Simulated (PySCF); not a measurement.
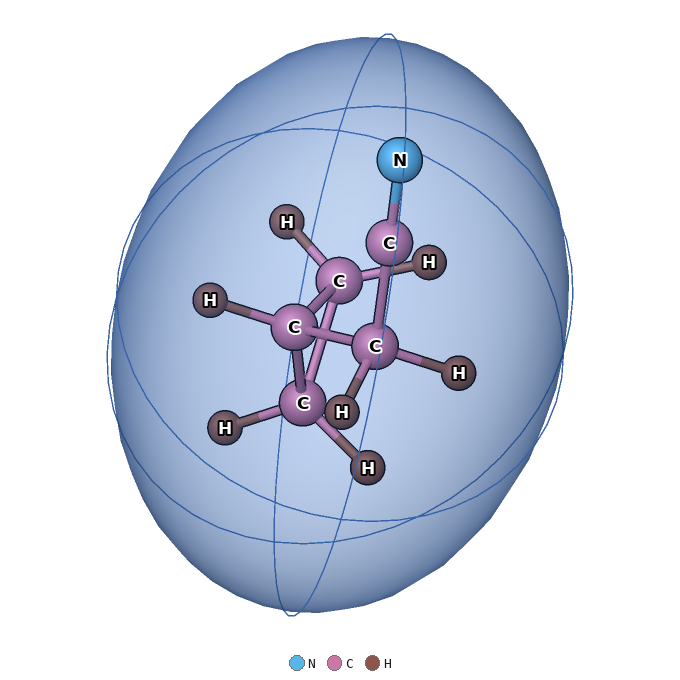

The ellipsoid shows the static dipole polarisability: its half-axes are proportional to the principal values. Computed geometry: GFN2-xTB optimisation. No frequency run is at hand to confirm it as a minimum. Level of theory: PBE0/def2-SVPD (PySCF 2.14.0).

Question. How large and how anisotropic is the polarisability?

Answer. Principal values 49.5, 55.4, 74.2 bohr³; mean 59.7 bohr³ (8.85 Å³); anisotropy 22.4 bohr³, so the longest axis is 1.50 times the shortest.

Run time: the TDDFT PBE0/def2-SVPD run behind this (13 atoms in its input) took 20 s of wall time on one thread of Arm Neoverse V1, with a peak memory of 0.73 GiB. The host was shared with other jobs, which can slow a run.
